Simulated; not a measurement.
**Ge: a trial structure relaxed**

Where does Ge go from the start given, trigonal selenium type (P3_121, No. 152)?

Method: DFT PBE, scalar-relativistic, plane waves, PAW.

## 1. The starting structure

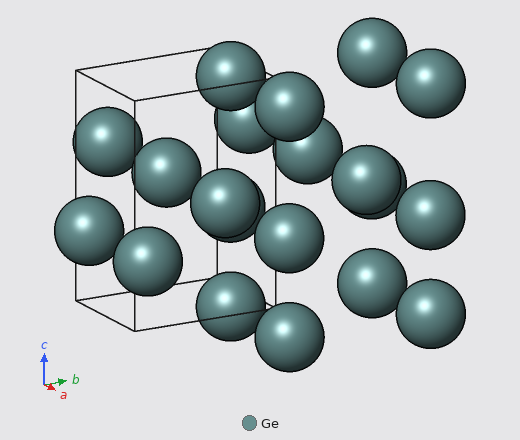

Start, viewed slightly off an axis; germanium teal. 2×2×1 cells are drawn. Atoms on the faces are drawn again on the opposite ones.

Structure file:

```
CELL_PARAMETERS angstrom
4.14371 0.00000 0.00000
-2.07186 3.58856 0.00000
0.00000 0.00000 4.70118
ATOMIC_POSITIONS crystal
Ge 0.22540 0.00000 0.33333
Ge 0.00000 0.22540 0.66667
Ge 0.77460 0.77460 0.00000
```

## 2. Quick check of gap, pressure and forces

File input.yaml:

```yaml
crystal:
  lattice:
    - [4.1437142536, 0.0, 0.0]
    - [-2.0718571268, 3.5885618097, 0.0]
    - [0.0, 0.0, 4.701182531]
  atoms:
    - { symbol: Ge, position: [0.2254, 0.0, 0.3333333333] }
    - { symbol: Ge, position: [0.0, 0.2254, 0.6666666667] }
    - { symbol: Ge, position: [0.7746, 0.7746, 0.0] }
basis:
  ecutwfc: 420
kpoints:
  mp_grid: { grid: [6, 6, 4] }
hamiltonian:
  xc: pbe
scf:
  occupations: { method: gaussian, width: 0.1 }
  lower_state_search: "off"
output:
  forces: true
  stress: true
  eigenvalues: true
```

Output (excerpt; [...] marks lines left out):

```text
[...]
SCF converged after 6 iterations
Free energy (F): -12882.478260 eV
[...]
E sigma→0 (E₀):  -12882.473609 eV
Entropy (-TS):   -0.009301 eV (-3.100 meV/atom)
Fermi energy:    8.079311 eV
[...]
--- Forces (eV/Å), atoms counted from 1 ---
  atom   1  Ge     3.80309703    -0.00000000     0.00000000
  atom   2  Ge    -1.90154851     3.29357864    -0.00000000
  atom   3  Ge    -1.90154851    -3.29357864     0.00000000
[...]
--- Stress (GPa, compression-positive) ---
        7.673169       0.000000      -0.000000
        0.000000       7.673169      -0.000000
       -0.000000      -0.000000      10.381323
  P = ⅓ Tr σ = 8.5759 GPa (85.759 kbar)
--- Band table (eV; the first three rows and the last of 24) ---
  k-point 0: bands = ["-16.9538", "-16.9538", "-16.8412", "-16.7831", "-16.7831", "-16.7812", "-16.6914", "-16.6914", "-16.6678", "-16.5877", "-16.5877", "-16.5099", "-16.5011", "-16.5011", "-16.3573", "-4.5416", "1.5597", "1.5597", "6.5730", "8.1674", "8.1674", "8.3562", "8.3562", [...]
[...]
```

Run time: 4.5 s. Hardware: 1 thread of an x86-64 CPU, shared host; peak memory 0.4 GiB.

From the probe: pressure 8.6 GPa, largest force 3.80 eV/Å, gap on this mesh none (metal). With stress or forces this large, a rough relaxation on a coarse mesh goes ahead of the careful one.

(Part 1 of 3 ends here.)
